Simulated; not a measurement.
# I(V) of Cu(111) / 4.5 Å vacuum / Ni(111)

Wanted: I(V), the biased transmission and the potential profile of Cu(111) / 4.5 Å vacuum / Ni(111).

Calculated with an electronic-structure code; plane-wave DFT, LDA, PAW files, collinear spin; density and current solved under bias between two reservoirs (Landauer), atoms on ideal sites; PAW set soft_1.

### 1. Set-up

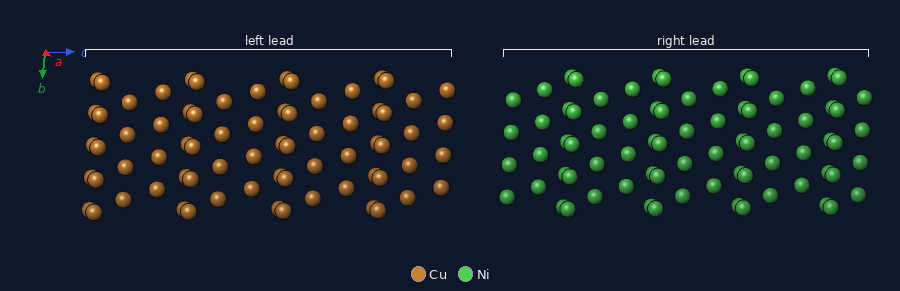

Start, viewed from the side, with the c axis across the page; copper orange, nickel green. 1×4×1 cells are drawn. Some periodic images of atoms are drawn too.

The cell holds 25 atoms: 12 Cu and 13 Ni. Cell: a = 2.556 Å, b = 2.556 Å, c = 64.660 Å, α = 90.0°, β = 90.0°, γ = 120.0°. It derives from Cu and Ni. Regions: left lead, 12 atoms (12 Cu); right lead, 13 atoms (13 Ni). Vacuum lies along c.

### 2. Current against voltage

The density is solved on a 9×9 mesh with one point along the slab's normal, since vacuum closes the cell; the transmission takes a finer 20×20 mesh, because tunnelling weighs small parts of the zone. The current is taken at 300 K, and the energy step of 0.036 eV resolves that Fermi function; the density is filled with the wider smearing of 0.1 eV, which the coarser mesh needs. The outer part of each lead acts as a reservoir. Both signs of the bias are run because the two electrodes differ.

File input.yaml:

```yaml
crystal:
  lattice:
    - [2.5561627297, 0.0, 0.0]
    - [-1.2780813649, 2.2137018601, 0.0]
    - [0.0, 0.0, 64.6598605507]
  atoms:
    - { symbol: Cu, position: [0.0, 0.0, 0.1082588168] }
    - { symbol: Cu, position: [0.3333333333, 0.6666666667, 0.1405369274] }
    - { symbol: Cu, position: [0.6666666667, 0.3333333333, 0.172815038] }
    - { symbol: Cu, position: [0.0, 0.0, 0.2050931486] }
    - { symbol: Cu, position: [0.3333333333, 0.6666666667, 0.2373712592] }
    - { symbol: Cu, position: [0.6666666667, 0.3333333333, 0.2696493697] }
    - { symbol: Cu, position: [0.0, 0.0, 0.3019274803] }
    - { symbol: Cu, position: [0.3333333333, 0.6666666667, 0.3342055909] }
    - { symbol: Cu, position: [0.6666666667, 0.3333333333, 0.3664837015] }
    - { symbol: Cu, position: [0.0, 0.0, 0.3987618121] }
    - { symbol: Cu, position: [0.3333333333, 0.6666666667, 0.4310399227] }
    - { symbol: Cu, position: [0.6666666667, 0.3333333333, 0.4633180332] }
    - { symbol: Ni, position: [0.3333333333, 0.6666666667, 0.5329129869], spin: 1.0 }
    - { symbol: Ni, position: [0.6666666667, 0.3333333333, 0.5628153366], spin: 1.0 }
    - { symbol: Ni, position: [0.0, 0.0, 0.5927176863], spin: 1.0 }
    - { symbol: Ni, position: [0.3333333333, 0.6666666667, 0.622620036], spin: 1.0 }
    - { symbol: Ni, position: [0.6666666667, 0.3333333333, 0.6525223857], spin: 1.0 }
    - { symbol: Ni, position: [0.0, 0.0, 0.6824247354], spin: 1.0 }
    - { symbol: Ni, position: [0.3333333333, 0.6666666667, 0.712327085], spin: 1.0 }
    - { symbol: Ni, position: [0.6666666667, 0.3333333333, 0.7422294347], spin: 1.0 }
    - { symbol: Ni, position: [0.0, 0.0, 0.7721317844], spin: 1.0 }
    - { symbol: Ni, position: [0.3333333333, 0.6666666667, 0.8020341341], spin: 1.0 }
    - { symbol: Ni, position: [0.6666666667, 0.3333333333, 0.8319364838], spin: 1.0 }
    - { symbol: Ni, position: [0.0, 0.0, 0.8618388335], spin: 1.0 }
    - { symbol: Ni, position: [0.3333333333, 0.6666666667, 0.8917411832], spin: 1.0 }
magnetization:
  spin_polarized: true
kpoints:
  mp_grid: { grid: [9, 9, 1] }
hamiltonian:
  xc: lda
  pseudopotentials: { kind: paw, paw: { folder: soft_1 }, xc_functional: pbe }
scf:
  occupations: { method: fermi_dirac, width: 0.1 }
  max_iter: 80
output:
  current_voltage:
    leads: [[5, 6], [17, 18]]
    bias: [0.3, -0.3, 0.6, -0.6]
    kmesh: [20, 20]
    de: 0.036
    electrode_ends: [11, 12]
  write_potential: true
  write_density: true
  volumetric_format: npy
  elf: true
```

The run is started by

```console
$ dft run input.yaml --threads 4 --pin off --max-ram 15360MiB --backend cpu --events-out ev --progress --plain --runs-dir out
```

Numbers of over 12 decimals in the logs are rounded to 6 here.

The log of the run:

```text
Engine: dft, aarch64-unknown-linux-gnu
Pseudopotentials: kind: paw
Pseudopotential: Cu, paw, valence charge 19, recommended cutoff 420 eV (normal), soft_1/Cu.paw
Pseudopotential: Ni, paw, valence charge 18, recommended cutoff 420 eV (normal), soft_1/Ni.paw
Functional definition: SPW92
  exchange = slater_x
  correlation = pw_c
Crystal: 25 atoms, lattice volume = 365.883 Å³
Basis set: ecut = 420 eV, 7315 PW (Γ)
Bands: 285, of which v1, the nominal top of the filled ones, is band 231 counted from 1 (230 counted from 0)
Symmetry: 6 space group operations
Space group: P3m1 (ITA 156), of the structure as read, at distance tolerance 7.2e-5 Å
Magnetic group: BNS 156.49 (UNI 1279), of the structure as read, at distance tolerance 7.2e-5 Å
k-points: 12 of 81 (time reversal used)
Non-local potential: Cu, projectors of the file, l = 0: 3, l = 1: 2, l = 2: 3, l = 3: 1
Non-local potential: Ni, projectors of the file, l = 0: 3, l = 1: 2, l = 2: 3, l = 3: 1
PAW form: soft (Blöchl's): semilocal exchange-correlation on the pseudo side does not see the compensation charge
PAW frozen core: Cu, regenerated for the run's functional, and the local potential with it (the file was generated under x = pbe(κ = 0.804, μ = 0.219515), c = pbe(β = 0.066725))
PAW frozen core: Ni, regenerated for the run's functional, and the local potential with it (the file was generated under x = pbe(κ = 0.804, μ = 0.219515), c = pbe(β = 0.066725))
PAW one-centre angular grid: Cu, 590 points (default); XC on 64 Gauss nodes
PAW one-centre angular grid: Ni, 590 points (default); XC on 64 Gauss nodes
Starting moments: Σ|m| = 13 μB on 13 of 25 sites
Initial wavefunctions: pseudopotential atomic-orbital guess
Functional: x = slater, c = lda
SCF iter   1: F=—  HF=-153718.565050 eV  |F-HF|=—  |Δ(HF+E_count)|=         —  Δρ=2.12e-1 (↑1.90e-1 ↓2.12e-1)  dr2=1.63e4  dr2_m=2.09e1  M=1.327 μB ∫|m|=1.605 μB  β_m=0.30  ethr=3.10e-3  ⟨swp⟩=7.0  Hψ=27151  notcnv=0  defer=237
Mixer restart at iter 1: flushing history
preconditioner: auto → LDOS  [metal: Δε(μ)=0.003 eV  Ē_g=8.435 eV  σ=0.100 eV  W_gap=0.01  n_scr=58 (ndim 8)  ℏωp=31.4 eV  f_vac=0.208  D(μ)=50.96/eV (n_scr^D=738)]
spin=Collinear: LDOS preconditioning applied to the charge; magnetization (m = ρ↑ − ρ↓) channel mixes plain (no charge-response kernel on spin).
SCF iter   2: F=—  HF=-153704.532789 eV  |F-HF|=—  |Δ(HF+E_count)|=    1.40e1  Δρ=9.80e-2 (↑4.14e-2 ↓9.80e-2)  dr2=4.15e3  dr2_m=3.51e0  M=4.167 μB ∫|m|=4.463 μB  β_m=0.31  ethr=3.10e-3  ⟨swp⟩=3.1  Hψ=15445  notcnv=0  defer=738
SCF iter   3: F=—  HF=-153714.721067 eV  |F-HF|=—  |Δ(HF+E_count)|=    1.02e1  Δρ=7.39e-2 (↑7.11e-2 ↓7.39e-2)  dr2=1.95e3  dr2_m=1.40e-1  M=5.593 μB ∫|m|=6.039 μB  β_m=0.27  ethr=3.10e-3  ⟨swp⟩=2.9  Hψ=13608  notcnv=0  defer=783
SCF iter   4: F=—  HF=-153716.271653 eV  |F-HF|=—  |Δ(HF+E_count)|=    1.55e0  Δρ=2.82e-2 (↑2.82e-2 ↓1.74e-2)  dr2=3.71e2  dr2_m=3.73e-1  M=6.419 μB ∫|m|=6.967 μB  β_m=0.40  ethr=3.10e-3  ⟨swp⟩=2.2  Hψ=10935  notcnv=0  defer=764
SCF iter   5: F=—  HF=-153718.705529 eV  |F-HF|=—  |Δ(HF+E_count)|=    2.43e0  Δρ=2.65e-2 (↑2.65e-2 ↓1.09e-2)  dr2=3.16e1  dr2_m=5.60e-1  M=6.926 μB ∫|m|=7.598 μB  β_m=0.44  ethr=3.10e-3  ⟨swp⟩=1.8  Hψ=7928  notcnv=0  defer=764
SCF iter   6: F=—  HF=-153717.850865 eV  |F-HF|=—  |Δ(HF+E_count)|=   8.55e-1  Δρ=1.93e-2 (↑1.08e-2 ↓1.93e-2)  dr2=3.72e1  dr2_m=3.20e-1  M=7.589 μB ∫|m|=8.447 μB  β_m=0.58  ethr=3.10e-3  ⟨swp⟩=2.0  Hψ=8534  notcnv=0  defer=792
SCF iter   7: F=—  HF=-153718.481619 eV  |F-HF|=—  |Δ(HF+E_count)|=   6.31e-1  Δρ=1.08e-2 (↑5.34e-3 ↓1.08e-2)  dr2=1.57e1  dr2_m=9.07e-2  M=7.686 μB ∫|m|=8.519 μB  β_m=0.64  ethr=3.10e-3  ⟨swp⟩=2.0  Hψ=8086  notcnv=0  defer=802
SCF iter   8: F=—  HF=-153718.614840 eV  |F-HF|=—  |Δ(HF+E_count)|=   1.33e-1  Δρ=8.50e-3 (↑5.65e-3 ↓8.50e-3)  dr2=6.42e0  dr2_m=2.96e-2  M=7.708 μB ∫|m|=8.535 μB  β_m=0.50  ethr=3.10e-3  ⟨swp⟩=1.8  Hψ=6903  notcnv=0  defer=804
SCF iter   9: F=—  HF=-153718.576235 eV  |F-HF|=—  |Δ(HF+E_count)|=   3.86e-2  Δρ=3.03e-3 (↑1.30e-3 ↓3.03e-3)  dr2=2.18e0  dr2_m=8.28e-3  M=7.660 μB ∫|m|=8.486 μB  β_m=0.65  ethr=1.39e-3  ⟨swp⟩=1.9  Hψ=8245  notcnv=0  defer=793
[...]
SCF iter  66: F=-153718.572587 eV  HF=-153718.572587 eV  |F-HF|=1.02e-9  |Δ(HF+E_count)|=  3.78e-10  Δρ=1.44e-8 (↑3.70e-9 ↓1.44e-8)  dr2=3.51e-11  dr2_m=1.10e-13  M=7.580 μB ∫|m|=8.409 μB  ethr=1.00e-12  ⟨swp⟩=1.0  Hψ=13776  notcnv=0
iter 67 did not close the SCF: its close was put off for an unfilled level that stood over its bar (scf_convergence_deferred on its scf_iter line)
SCF iter  67: F=-153718.572587 eV  HF=-153718.572587 eV  |F-HF|=5.82e-10  |Δ(HF+E_count)|=  5.53e-10  Δρ=1.92e-8 (↑3.69e-9 ↓1.92e-8)  dr2=2.69e-11  dr2_m=2.06e-13  M=7.580 μB ∫|m|=8.409 μB  ethr=1.00e-12  ⟨swp⟩=1.0  Hψ=13776  notcnv=0
iter 68 did not close the SCF: its close was put off for an unfilled level that stood over its bar (scf_convergence_deferred on its scf_iter line)
SCF iter  68: F=-153718.572587 eV  HF=-153718.572587 eV  |F-HF|=1.05e-9  |Δ(HF+E_count)|=  9.02e-10  Δρ=2.23e-8 (↑3.95e-9 ↓2.23e-8)  dr2=4.54e-11  dr2_m=2.87e-13  M=7.580 μB ∫|m|=8.409 μB  ethr=1.00e-12  ⟨swp⟩=1.0  Hψ=13776  notcnv=0
iter 69 did not close the SCF: its close was put off for an unfilled level that stood over its bar (scf_convergence_deferred on its scf_iter line)
SCF iter  69: F=-153718.572587 eV  HF=-153718.572587 eV  |F-HF|=1.46e-10  |Δ(HF+E_count)|=  9.02e-10  Δρ=2.27e-8 (↑4.04e-9 ↓2.27e-8)  dr2=4.75e-11  dr2_m=2.97e-13  M=7.580 μB ∫|m|=8.409 μB  ethr=1.00e-12  ⟨swp⟩=1.0  Hψ=13776  notcnv=0
iter 70 did not close the SCF: its close was put off for an unfilled level that stood over its bar (scf_convergence_deferred on its scf_iter line)
SCF iter  70: F=-153718.572587 eV  HF=-153718.572587 eV  |F-HF|=4.95e-10  |Δ(HF+E_count)|=  8.44e-10  Δρ=2.61e-8 (↑4.39e-9 ↓2.61e-8)  dr2=6.76e-11  dr2_m=4.00e-13  M=7.580 μB ∫|m|=8.409 μB  ethr=1.00e-12  ⟨swp⟩=1.0  Hψ=13922  notcnv=0
SCF iter  71: F=-153718.572587 eV  HF=-153718.572587 eV  |F-HF|=1.28e-9  |Δ(HF+E_count)|=  9.02e-10  Δρ=2.19e-8 (↑3.88e-9 ↓2.19e-8)  dr2=3.97e-11  dr2_m=2.76e-13  M=7.580 μB ∫|m|=8.409 μB  ethr=1.00e-12  ⟨swp⟩=1.0  Hψ=13776  notcnv=0
SCF 1 converged in 71 iterations: F = -153718.572587 eV  dr2 = 3.97e-11
  greatest PAW one-centre occupation: 1.001 electrons in one spin orbital (limit 2), on the Ni atom at site 24 (counted from 0), in its partial waves of l = 1
bias +0 V, iteration  1: dr2 9.11e-2 eV, mean Fermi level 11.7785 eV
bias +0 V, iteration  2: dr2 3.55e-2 eV, mean Fermi level 11.7789 eV
bias +0 V, iteration  3: dr2 8.16e-3 eV, mean Fermi level 11.7777 eV
bias +0 V, iteration  4: dr2 8.78e-3 eV, mean Fermi level 11.7802 eV
bias +0 V, iteration  5: dr2 6.23e-3 eV, mean Fermi level 11.7789 eV
bias +0 V, iteration  6: dr2 4.10e-3 eV, mean Fermi level 11.7794 eV
bias +0 V, iteration  7: dr2 1.08e-3 eV, mean Fermi level 11.7793 eV
bias +0 V, iteration  8: dr2 3.51e-4 eV, mean Fermi level 11.7794 eV
bias +0 V, iteration  9: dr2 1.14e-4 eV, mean Fermi level 11.7793 eV
bias +0 V, iteration 10: dr2 1.17e-4 eV, mean Fermi level 11.7794 eV
bias +0 V, iteration 11: dr2 2.51e-5 eV, mean Fermi level 11.7793 eV
bias +0 V, iteration 12: dr2 1.09e-5 eV, mean Fermi level 11.7793 eV
bias +0 V, iteration 13: dr2 6.45e-6 eV, mean Fermi level 11.7794 eV
bias +0 V, iteration 14: dr2 7.18e-6 eV, mean Fermi level 11.7793 eV
bias +0 V, iteration 15: dr2 1.59e-6 eV, mean Fermi level 11.7794 eV
bias +0 V, iteration 16: dr2 4.00e-7 eV, mean Fermi level 11.7794 eV
bias +0 V, iteration 17: dr2 8.26e-7 eV, mean Fermi level 11.7793 eV
bias +0 V, iteration 18: dr2 8.09e-7 eV, mean Fermi level 11.7794 eV
bias +0 V, iteration 19: dr2 1.82e-7 eV, mean Fermi level 11.7793 eV
bias +0 V, iteration 20: dr2 3.30e-8 eV, mean Fermi level 11.7794 eV
bias +0.3 V, iteration  1: dr2 7.80e1 eV, mean Fermi level 11.8936 eV
bias +0.3 V, iteration  2: dr2 1.47e1 eV, mean Fermi level 11.8344 eV
bias +0.3 V, iteration  3: dr2 2.41e-1 eV, mean Fermi level 11.7973 eV
bias +0.3 V, iteration  4: dr2 1.68e-1 eV, mean Fermi level 11.7710 eV
bias +0.3 V, iteration  5: dr2 9.87e-2 eV, mean Fermi level 11.7816 eV
bias +0.3 V, iteration  6: dr2 1.10e-2 eV, mean Fermi level 11.7832 eV
bias +0.3 V, iteration  7: dr2 3.80e-3 eV, mean Fermi level 11.7853 eV
bias +0.3 V, iteration  8: dr2 6.14e-4 eV, mean Fermi level 11.7846 eV
bias +0.3 V, iteration  9: dr2 8.86e-4 eV, mean Fermi level 11.7855 eV
bias +0.3 V, iteration 10: dr2 5.69e-4 eV, mean Fermi level 11.7845 eV
bias +0.3 V, iteration 11: dr2 3.26e-4 eV, mean Fermi level 11.7856 eV
bias +0.3 V, iteration 12: dr2 7.30e-5 eV, mean Fermi level 11.7851 eV
bias +0.3 V, iteration 13: dr2 1.05e-5 eV, mean Fermi level 11.7851 eV
bias +0.3 V, iteration 14: dr2 5.81e-6 eV, mean Fermi level 11.7850 eV
bias +0.3 V, iteration 15: dr2 2.09e-6 eV, mean Fermi level 11.7851 eV
bias +0.3 V, iteration 16: dr2 1.27e-6 eV, mean Fermi level 11.7851 eV
bias +0.3 V, iteration 17: dr2 4.47e-7 eV, mean Fermi level 11.7851 eV
bias +0.3 V, iteration 18: dr2 1.15e-7 eV, mean Fermi level 11.7851 eV
bias +0.3 V, iteration 19: dr2 3.36e-8 eV, mean Fermi level 11.7851 eV
bias -0.3 V, iteration  1: dr2 1.91e-2 eV, mean Fermi level 11.7735 eV
[...]
bias -0.6 V, iteration  7: dr2 4.78e-4 eV, mean Fermi level 11.7607 eV
bias -0.6 V, iteration  8: dr2 1.02e-4 eV, mean Fermi level 11.7616 eV
bias -0.6 V, iteration  9: dr2 3.52e-5 eV, mean Fermi level 11.7614 eV
bias -0.6 V, iteration 10: dr2 3.21e-5 eV, mean Fermi level 11.7614 eV
bias -0.6 V, iteration 11: dr2 2.22e-5 eV, mean Fermi level 11.7614 eV
bias -0.6 V, iteration 12: dr2 3.50e-6 eV, mean Fermi level 11.7614 eV
bias -0.6 V, iteration 13: dr2 1.74e-6 eV, mean Fermi level 11.7614 eV
bias -0.6 V, iteration 14: dr2 4.21e-7 eV, mean Fermi level 11.7614 eV
bias -0.6 V, iteration 15: dr2 4.48e-7 eV, mean Fermi level 11.7614 eV
bias -0.6 V, iteration 16: dr2 3.69e-7 eV, mean Fermi level 11.7614 eV
bias -0.6 V, iteration 17: dr2 1.99e-7 eV, mean Fermi level 11.7614 eV
bias -0.6 V, iteration 18: dr2 4.65e-8 eV, mean Fermi level 11.7614 eV
transmission: 274 of 2728 steps passed
transmission: 549 of 2728 steps passed
[...]
transmission: 2816 of 2816 steps passed
WARN: The output density's exchange-correlation potential varies sharply where the density is thin. Do not read a vacuum level from v_tot or v_xc, or from such a field of the output density. On a cell that repeats whose density bears no net charge and no dipole along the vacuum's axis use v_es (v_loc + v_h of the components); under efield.dipole_correction with no amplitude use v_es + v_field, which holds any externa [...]
SCF converged after 71 iterations
Magnetization: 7.5800 μB (234.7900 up, 227.2100 down)
Absolute magnetization: 8.4187 μB (∫|ρ↑−ρ↓|, with the PAW one-centre terms)
Spin contamination: 0.1801 ħ² per cell (⟨S²⟩ above its minimum at these occupations)
Per-site moments (μB) at R_I (Å): [(-4.920637500886602e-5, 1.054417), (-2.843092904687055e-5, 1.054417), (-2.4275312349185505e-5, 1.054417), (-1.3995908525456275e-5, 1.054417), (-3.26652527816265e-5, 1.054417), (-7.26878652432211e-5, 1.054417), (-0.000118368, 1.054417), (-0.000134952, 1.054417), (-0.000157724, 1.054417), (-0.000167636, 1.054417), (-0.000169978, 1.054417), (4.646955349321402e-6, 1.054417), (0.658312, 1.003346), (0.652146, 1.003346), (0.602197, 1.003346), (0.586561, 1.003346), (0.588299, 1.003346), (0.591869, 1.003346), (0.594567, 1.003346), (0.592861, 1.003346), (0.587134, 1.003346), (0.585007, 1.003346), (0.603866, 1.003346), (0.653965, 1.003346), (0.656769, 1.003346)]
Free energy (F): -153718.572587 eV
Harris-Foulkes:  -153718.572587 eV  (|F-HF|=1.28e-9)
Internal energy: -153717.698907 eV  (E = F + TS)
E sigma→0 (E₀):  -153718.135747 eV
Entropy (-TS):   -0.873680 eV (-34.947 meV/atom)
Fermi energy:    11.776265 eV
--- Per-component energies (eV) ---
  E_band       = -10514.844347
  E_kinetic    = 7562.586666
  E_local      = -1156222.578168  (includes V_loc(G=0)·N_el)
  E_nonlocal   = 9271.095503
  E_hartree    = 574259.976037
  E_xc         = -2276.752304
  E_vxc        = -2952.370855  (∫ρ·V_xc dr)
  E_paw        = -41618.505572  (= ΣΔE_a)
  E_vpaw       = -16693.551916  (= ΣTr[D̂ρ^β])
  E_aug_tail   = 0.021144  (compensation charges beyond the density's cutoff)
  E_ewald      = 455295.418280
  E_core_change = 11.039507  (= ΣΔE_core)
  E_smearing   = -0.873680  (= −TS)
  E_closure    = 0.000000  (closes the sum)
  Σ components = -153718.572587   (vs F -153718.572587, Δ=0.00e0)
--- Band table (eV; the first three rows and the last of 24) ---
  k-point 0 ↑: bands = [... 227 lower, 10.5402, 10.6005, 10.6005, 10.6183, 10.6183, 10.6431, 10.6431, 10.7582, ... 50 higher]
  k-point 1 ↑: bands = [... 227 lower, 10.5957, 10.6042, 10.6362, 10.6722, 10.6806, 10.7176, 10.7191, 10.7534, ... 50 higher]
  k-point 2 ↑: bands = [... 227 lower, 10.6540, 10.7196, 10.7432, 10.8291, 10.8869, 10.9160, 10.9217, 11.0106, ... 50 higher]
  k-point 11 ↓: bands = [... 227 lower, 14.9762, 15.0619, 15.0776, 15.0788, 15.1970, 15.2080, 15.2119, 15.4858, ... 50 higher]
--- Current–voltage curve ---
  leads      : [5, 6] from 7.00 to 29.96 and [17, 18] from 34.46 to 57.66 Å, reservoirs outside 21.61 and 42.90
  electrodes : end at 29.96 and 34.46 Å
  density    : 298 bands, filled at a thermal energy of 1.000e-1 eV; current at 300 K
  bias (V)   current (A)   every other point   every other energy   edges, levels   drop (V)   electrons moved   misfit (meV)   iterations
        +0      0.0000e0            0.0000e0             0.0000e0        0.0000e0     +0.000            0.00e0           43.0   20
      +0.3     1.6507e-6           1.8081e-6            1.6506e-6       4.8292e-9     +0.283           3.74e-3           42.4   19
      -0.3    -1.5862e-6          -1.4314e-6           -1.5930e-6       4.6816e-9     -0.280          -3.00e-3           44.4   14
      +0.6     3.3394e-6           3.6384e-6            3.3393e-6       9.9039e-9     +0.567           7.56e-3           42.4   15
      -0.6    -3.1840e-6          -2.8956e-6           -3.1829e-6       1.1247e-8     -0.559          -4.95e-3           46.5   18
  At 0 V the conductance is 5.4503e-6 S, 9.6319e13 S/m².
```

The job ended after 65 min (4 threads of Arm Neoverse V2, shared host; peak memory 8.1 GiB; 4.2 h of CPU time).

This step gave:

- free energy: -153718.5726 eV
- energy at zero smearing: -153718.1357 eV
- Fermi energy: 11.78 eV
- magnetization: 7.580 μB
- absolute magnetization: 8.419 μB
- conductance at 0 V: 9.63e13 S/m²
- conductance at 0 V per cell: 0.07034 G₀
- current at 0.3 V: 1.65e-6 A
- voltage drop at 0.3 V: 0.2833 V
- current at -0.3 V: -1.59e-6 A
- voltage drop at -0.3 V: -0.2804 V
- current at 0.6 V: 3.34e-6 A
- voltage drop at 0.6 V: 0.5669 V
- current at -0.6 V: -3.18e-6 A
- voltage drop at -0.6 V: -0.5586 V
- cell area: 5.659 Å²

Cell area 5.659 Å². The current through one cell by bias:

```
bias (V)  I (μA)  current ampere up (μA)  current_ampere down (μA)
  -0.600   -3.18                   -1.27                     -1.92
  -0.300   -1.59                  -0.650                    -0.937
   0.000       0                       0                         0
   0.300    1.65                   0.784                     0.866
   0.600    3.34                    1.68                      1.66
```

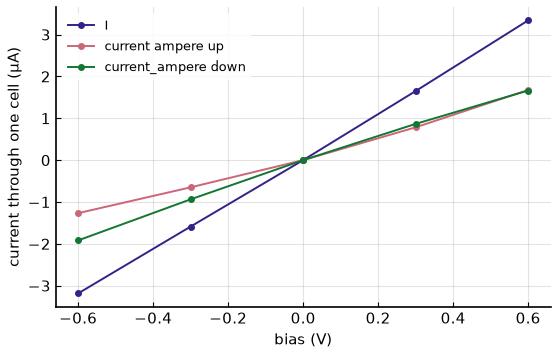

Current through one cell, plotted against bias.

Curves for up to five of the biases; the window between the two Fermi levels is ±V/2. Table of transmission per spin, zone mean, spin up by energy, zero at the mean Fermi level; read off at these points:

```
energy (eV)     0 V   0.3 V  -0.3 V   0.6 V  -0.6 V
      -0.50       -       -       -  0.0602  0.0702
      -0.40       -  0.0550  0.0617  0.0608  0.0640
      -0.30       -  0.0601  0.0549  0.0612  0.0598
      -0.20  0.0601  0.0641  0.0527  0.0655  0.0534
      -0.18  0.0606  0.0649  0.0530  0.0664  0.0518
      -0.10  0.0596  0.0676  0.0530  0.0701  0.0497
       0.00  0.0623  0.0652  0.0554  0.0750  0.0513
       0.10  0.0609  0.0692  0.0592  0.0764  0.0553
       0.20  0.0653  0.0667  0.0631  0.0767  0.0588
       0.30       -  0.0719  0.0670  0.0774  0.0549
       0.36       -  0.0751  0.0686  0.0760  0.0544
       0.40       -  0.0774  0.0670  0.0783  0.0559
       0.50       -       -       -  0.0844  0.0592
```

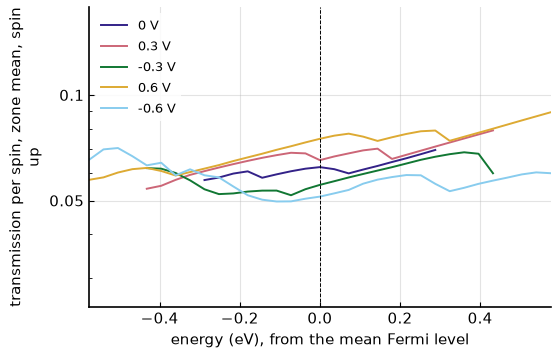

Transmission per spin, zone mean, spin up against energy.

Curves for up to five of the biases; the window between the two Fermi levels is ±V/2. The transmission per spin, zone mean, spin down by energy, zero at the mean Fermi level; read off at these points:

```
energy (eV)     0 V   0.3 V  -0.3 V   0.6 V  -0.6 V
     -0.576       -       -       -  0.0838   0.122
     -0.432       -  0.0775  0.0935  0.0813  0.0955
     -0.288  0.0802  0.0819   0.125  0.0763  0.0809
     -0.180   0.108  0.0825  0.0847  0.0752  0.0778
     -0.144  0.0820  0.0811  0.0772  0.0769   0.120
     -0.036  0.0829  0.0775   0.115  0.0683  0.0833
      0.000  0.0799  0.0763  0.0841  0.0681  0.0761
      0.144  0.0763  0.0652  0.0810  0.0677  0.0884
      0.288  0.0660  0.0661  0.0800  0.0724  0.0769
      0.432       -  0.0733  0.0586  0.0739  0.0725
      0.576       -       -       -  0.0820  0.0582
```

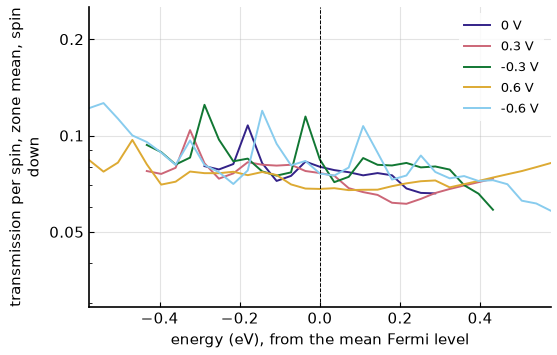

Transmission per spin, zone mean, spin down against energy.

(Continued in part 2 of 2.)

[Logs are printed without paths, hosts, clocks, repeated set-up lines and the standing remarks that a program may print on its own settings, such as how far it seeks lower states.]

[Hosts, paths, dates, database ids (printed as entryN), source tags and the programs' standing remarks are cut or masked in the printed files.]
